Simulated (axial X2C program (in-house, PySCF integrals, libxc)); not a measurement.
## Relativistic diatomic calculation, with input and output: NoP⁺

- system: NoP⁺, single determinant with Ω = 1. The distance is the PBE0 minimum at charge 1.
- method: expectation values, HF and Kohn-Sham, two-component X2C with atomic mean-field Coulomb and Gaunt terms, No dyall-cv3z, P dyall-v3z (cores contracted) (axial X2C program (in-house, PySCF integrals, libxc))

### The input
```
{"zs": [102, 15], "q": 1, "bas": ["dyall-cv3z", "dyall-v3z"], "r0": 2.78, "levels": ["PBE0", "HF", "LDA", "TPSSh", "BP86"], "nst": 2}
```

The line is the task of a batch: nuclear charges, charge, bases, the levels to run, a first guess of the distance and further settings. This report covers the levels named above. The log is that of the reference distance.

Hardware: 1 thread of Intel Xeon (Granite Rapids), 144 GiB of memory available, shared host.

The run was one of a batch that the task file lists, launched with:
```bash
python <driver script> task.json out
```

### Output
```
two-component X2C + atomic mean field  PBE0
basis functions 264  fitting functions 1261  grid points 5084
iter        total energy     max residual
   1     -37031.838683203     1.16e+01
   2     -37032.706645265     2.50e-02
   3     -37032.689443588     5.32e-02
   4     -37032.713218249     1.74e-03
   5     -37032.713250808     1.59e-03
   6     -37032.713265706     3.92e-04
   7     -37032.713268077     5.67e-05
   8     -37032.713268224     2.04e-05
   9     -37032.713268294     1.13e-05
  10     -37032.713268350     5.51e-06
  11     -37032.713268363     1.35e-06
  12     -37032.713268363     1.10e-06
converged
one-electron -50624.58587597  Coulomb 13957.38647541  exact exchange -151.61879906  xc functional -466.43925686  nuclear repulsion 296.89810514  atomic mean-field constant -44.35391702
```

### Expectation values by level of theory

| quantity | PBE0 | HF | LDA | TPSSh | BP86 |
| --- | --- | --- | --- | --- | --- |
| effective field for an electron dipole moment (GV/cm) | 9.61 | 6.71 | 19.3 | 7.27 | 16.2 |
| field gradient at the first nucleus (a.u.) | −4.62 | −3.46 | −4.69 | −4.79 | −4.67 |
| field gradient at the second nucleus (a.u.) | −0.898 | −0.620 | −0.736 | −0.964 | −0.799 |
| A∥/gI, first nucleus (MHz) | −4280 | −12600 | −4280 | −2790 | −3580 |
| A∥/gI, second nucleus (MHz) | −178 | −138 | −148 | −127 | −164 |

Each column comes from one determinant with 2 or more unpaired spinors, which can mix states, in a basis with contracted cores. The levels disagree widely: the effective field runs from 6.71 to 19.3 GV/cm and A∥/gI at the first nucleus runs from −12600 to −2790 MHz. They may not all have settled in the same state, and these values aren't reliable properties of the molecule.

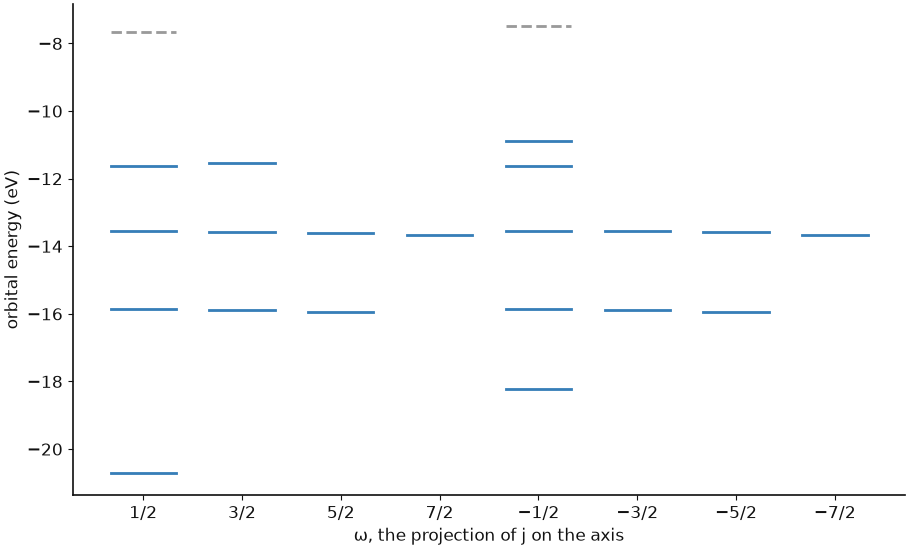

**Figure 1.** Orbital energies (PBE0) near the frontier at 2.73 Å, filled (solid) and empty (dashed). The highest filled spinor (−1/2; 57 % P p, 34 % No s) lies at −10.89 eV, the lowest empty one (1/2; 48 % No s, 23 % P p) at −7.65 eV.

### Summary

- outcome: converged; the levels of theory disagree widely
- wall time: 11 s
- peak memory: 0.52 GiB
